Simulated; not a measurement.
# Scatterers in a linear Tc chain, part 5 of 5

Which defect blocks the current most, and in which spin?

DFT PBE, plane waves, PAW; relaxation of a chain's period (the session's first sound run).

So far, conductance of the junction (G₀): step 5 (transmission) 1.23.

## (9) A varied input: output.transmission.temperature = 200.0

This step: DFT PBE, plane waves, PAW; transmission of a junction in a chain; changed: output.transmission.temperature = 200.0.

System of this step: linear Tc chain, one Tc replaced by Rh. The cell holds 12 atoms: 11 Tc and 1 Rh. Cell: a = 7.500 Å, b = 7.500 Å, c = 25.933 Å, α = 90.0°, β = 90.0°, γ = 90.0°. Regions: held atoms, 7 atoms (7 Tc); free atoms, 5 atoms (4 Tc and 1 Rh). Vacuum lies along a and b. The structure's axis is c.

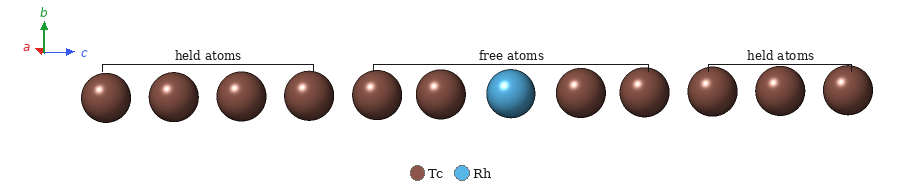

The cell of this step (technetium brown, rhodium blue).

The atoms of the transmission run (one Tc replaced by Rh) are kept and the input is varied, to see whether the result depends on it. The ELF is not written this time.

input.yaml reads:

```yaml
crystal:
  lattice:
    - [7.5, 0.0, 0.0]
    - [0.0, 7.5, 0.0]
    - [0.0, 0.0, 25.9329557244]
  atoms:
    - { symbol: Tc, position: [0.5, 0.5, 0.0] }
    - { symbol: Tc, position: [0.5, 0.5, 0.083622541] }
    - { symbol: Tc, position: [0.5, 0.5, 0.167245081] }
    - { symbol: Tc, position: [0.5, 0.5, 0.250867622] }
    - { symbol: Tc, position: [0.5, 0.5, 0.3348655953], spin: -0.6 }
    - { symbol: Tc, position: [0.5, 0.5, 0.4135060293], spin: 0.99 }
    - { symbol: Rh, position: [0.5, 0.5, 0.5], spin: 0.21 }
    - { symbol: Tc, position: [0.5, 0.5, 0.5864939707], spin: 0.99 }
    - { symbol: Tc, position: [0.5, 0.5, 0.6651344047], spin: -0.6 }
    - { symbol: Tc, position: [0.5, 0.5, 0.749132378] }
    - { symbol: Tc, position: [0.5, 0.5, 0.832754919] }
    - { symbol: Tc, position: [0.5, 0.5, 0.916377459] }
magnetization:
  spin_polarized: true
kpoints:
  mp_grid: { grid: [1, 1, 5] }
scf:
  occupations: { method: fermi_dirac, width: 0.05 }
hamiltonian:
  xc: pbe
output:
  transmission:
    e_range: [-2, 2]
    de: 0.035
    kmesh: [1, 1]
    reduced_basis: true
    leads: [[11, 0]]
    temperature: 200.0
  dos: { projected: true, e_range: [-4, 3] }
  write_potential: true
  write_density: true
  volumetric_format: npy
```

Started as:

```sh
> dft run input.yaml --threads 4 --pin off --max-ram 8192MiB --backend cpu --events-out ev --progress --plain --runs-dir out
```

Numbers of over 12 decimals in the logs are rounded to 6 here.

Log:

```text
[...]
Crystal: 12 atoms, lattice volume = 1458.729 Å³
Basis set: ecut = 500 eV, 37159 PW (Γ)
Bands: 112, of which v1, the nominal top of the filled ones, is band 91 counted from 1 (90 counted from 0)
Symmetry: 16 space group operations
[...]
k-points: 3 of 5
[...]
Starting moments: Σ|m| = 3.39 μB on 5 of 12 sites
[...]
SCF iter   1: F=—  HF=-65741.379328 eV  |F-HF|=—  |Δ(HF+E_count)|=         —  Δρ=2.22e-2 (↑2.22e-2 ↓2.11e-2)  dr2=1.23e2  dr2_m=1.90e-1  M=0.465 μB ∫|m|=3.797 μB  β_m=0.30  ethr=3.10e-3  ⟨swp⟩=5.3  Hψ=2361  notcnv=0  defer=2
[...]
SCF iter  46: F=-65732.210478 eV  HF=-65732.210478 eV  |F-HF|=4.51e-10  |Δ(HF+E_count)|=   3.80e-9  Δρ=1.43e-7 (↑1.19e-7 ↓1.43e-7)  dr2=6.30e-10  dr2_m=1.61e-10  M=2.373 μB ∫|m|=14.061 μB  ethr=4.26e-12  ⟨swp⟩=1.0  Hψ=1924  notcnv=0
SCF 1 converged in 46 iterations: F = -65732.210478 eV  dr2 = 6.30e-10
[...]
transmission: 70 of 420 steps passed
transmission: 105 of 420 steps passed
[...]
transmission: 420 of 420 steps passed
Symmetry: 8 space group operations
k-points: 3 of 5 (time reversal used)
[...]
SCF iter   4: F=—  HF=-65732.219236 eV  |F-HF|=—  |Δ(HF+E_count)|=   2.95e-1  Δρ=1.10e-3 (↑6.65e-4 ↓1.10e-3)  dr2=2.74e-1  dr2_m=3.26e-3  M=2.342 μB ∫|m|=14.124 μB  ethr=5.49e-7  ⟨swp⟩=1.0  Hψ=2733  notcnv=0
[...]
SCF converged after 46 iterations
Magnetization: 2.3735 μB (92.1867 up, 89.8133 down)
Absolute magnetization: 14.0506 μB (∫|ρ↑−ρ↓|, with the PAW one-centre terms)
[...]
Per-site moments (μB) at R_I (Å): [(1.235593, 0.894539), (-1.104298, 0.894539), (0.537952, 0.894539), (0.226886, 0.894539), (-0.619622, 0.841244), (0.990685, 0.841244), (0.208411, 0.925256), (0.990685, 0.841244), (-0.619622, 0.841244), (0.226886, 0.894539), (0.537952, 0.894539), (-1.104298, 0.894539)]
Free energy (F): -65732.210478 eV
[...]
Internal energy: -65732.149406 eV  (E = F + TS)
E sigma→0 (E₀):  -65732.179942 eV
Entropy (-TS):   -0.061071 eV (-5.089 meV/atom)
Fermi energy:    -1.422765 eV
[...]
--- Band table (eV; the first three rows and the last of 6) ---
  k-point 0 ↑: bands = [... 87 lower, -1.8979, -1.7832, -1.7767, -1.6647, -1.6647, -1.1729, -1.1729, -1.1547, ... 17 higher]
  k-point 1 ↑: bands = [... 87 lower, -1.8488, -1.8419, -1.8419, -1.7939, -1.7870, -1.1693, -1.1491, -1.1398, ... 17 higher]
  k-point 2 ↑: bands = [... 87 lower, -1.8580, -1.8203, -1.8125, -1.7504, -1.5962, -1.3913, -1.3276, -1.1390, ... 17 higher]
  k-point 2 ↓: bands = [... 87 lower, -1.8113, -1.7796, -1.6402, -1.3132, -1.2053, -1.1952, -0.9983, -0.9903, ... 17 higher]
--- Transmission ---
  basis      : 593 plane waves across, 35 finite elements along
  points     : 1, standing for a mesh of 1 x 1
[...]
channels       : 2.000000e0 up, 2.000000e0 down
    conductance    : none, the energies end too early or step too widely for 200 K: set another output.transmission.e_range or a lower de, or, where they end at an eighth of basis.ecutwfc, a higher one
  junction   : crystal 0 to crystal 0, 0.54 to 22.14 Å
    transmission   : 9.712372e-1 up, 1.486128e0 down
[...]
```

Elapsed: 10 min, on 4 threads of Arm Neoverse V2, shared host; peak memory 5.9 GiB; 36 min of CPU time.

This step gave:

```
energy at zero smearing : -65732.1799 eV
total moment            : 2.373 μB
absolute moment         : 14.05 μB
```

The transmission by energy, zero at the Fermi level:

```
energy (eV)  spin up  spin down
     -2.000    0.686      0.734
     -1.790     1.36      0.473
     -1.615    0.239       1.11
     -1.405     1.31      0.804
     -1.195     2.52      0.732
     -0.985     2.62      0.826
     -0.950     2.62      0.859
     -0.810     2.53       1.13
     -0.600     2.13       1.09
     -0.390     1.93       2.07
     -0.355     2.12       2.09
     -0.250     1.06       2.18
     -0.215     1.04       1.29
     -0.005    0.971       1.49
      0.205     1.27       2.16
      0.345     1.55       4.39
      0.415     1.58       3.85
      0.590     1.64       2.25
      0.800     1.38       2.01
      1.010     2.20       2.98
      1.185     2.39       3.08
      1.395     2.62       3.10
      1.605     2.88       3.14
      1.815     3.08       3.21
```

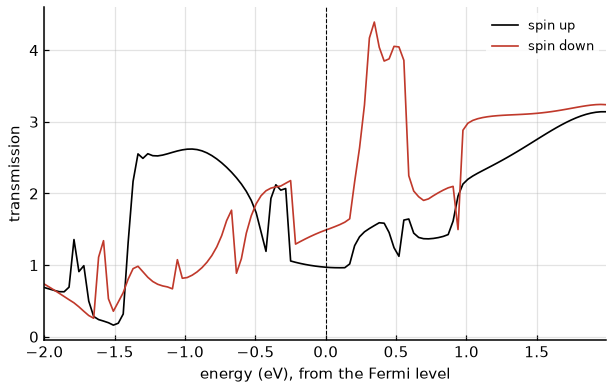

Transmission against energy.

Open channels of the lead against energy, zero at the Fermi level:

```
energy (eV)  spin up  spin down
     -2.000        3          1
     -1.790        4          3
     -1.615        2          4
     -1.405        3          4
     -1.195        3          3
     -0.985        3          3
     -0.810        3          3
     -0.600        3          3
     -0.390        3          3
     -0.215        2          2
     -0.005        2          2
      0.205        6          6
      0.415        6          6
      0.590        5          5
      0.800        3          3
      1.010        4          4
      1.185        4          4
      1.395        4          4
      1.605        4          4
      1.815        4          4
```

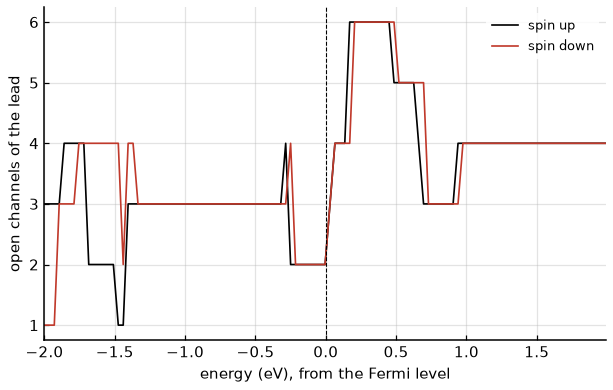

Open channels of the lead against energy.

It took 10 min against 8 min for the run it varies; the program gives no conductance for this window, step and temperature, so that result is lost.

The total moment, absolute moment, transmission at the energy nearest the Fermi level, spin up and transmission at the energy nearest the Fermi level, spin down stay within 0.2 % plus 0.001 of the run it varies.

## (10) What came out

```
conductance of the perfect wire                                  : 6.00 G₀
conductance, one Tc replaced by Rh                               : 1.23 G₀ (one error term of 66 %, so a rough value at best)
thermopower, one Tc replaced by Rh                               : -2.05 μV/K (rough, as the conductance is)
spin polarisation of T at the Fermi level, one Tc replaced by Rh : -21.1 %
```

**Reading.** Summed over the computed window, 53 % of the lead's open channels pass the defect; the conductance at 300 K is 1.23 G₀. With one Tc replaced by Rh, 50 % of the conductance of that run's own lead (2.46 G₀) is left, but 21 % of the perfect wire's own run (6.00 G₀): the two leads differ, so the share is not well defined. The transmission with two Tc replaced by Hf, 2 periods apart was not obtained (crashed). Transport is coherent and elastic here: the atoms are frozen, so scattering by vibrations plays no part. In 1 junction run the lead taken from the cell conducts 2.46 G₀ against 6.00 G₀ for the perfect chain's own run, a sign of another magnetic state or a shifted level there. The free region is short: held atoms still bear up to 1.7 eV/Å after a relaxation, and in that cell it isn't centred on the defect. Spin-orbit coupling is left out, which matters for the bands of heavy atoms. No search over magnetic orders was made; another may lie lower. In 2 runs the program finds the step of the lead's Hamiltonian too large, so longer leads may change the transmission. One term of the program's error estimate for a conductance, of a junction or of the perfect wire, reaches 66 % in this session. The lead's cell of one atom keeps the chain straight and evenly spaced; a zigzag or dimerised form may lie lower.

[Logs are printed without paths, hosts, clocks, repeated set-up lines and the standing remarks that a program may print on its own settings, such as how far it seeks lower states.]

[Hosts, paths, dates, database ids (printed as entryN), source tags and the programs' standing remarks are cut or masked in the printed files.]
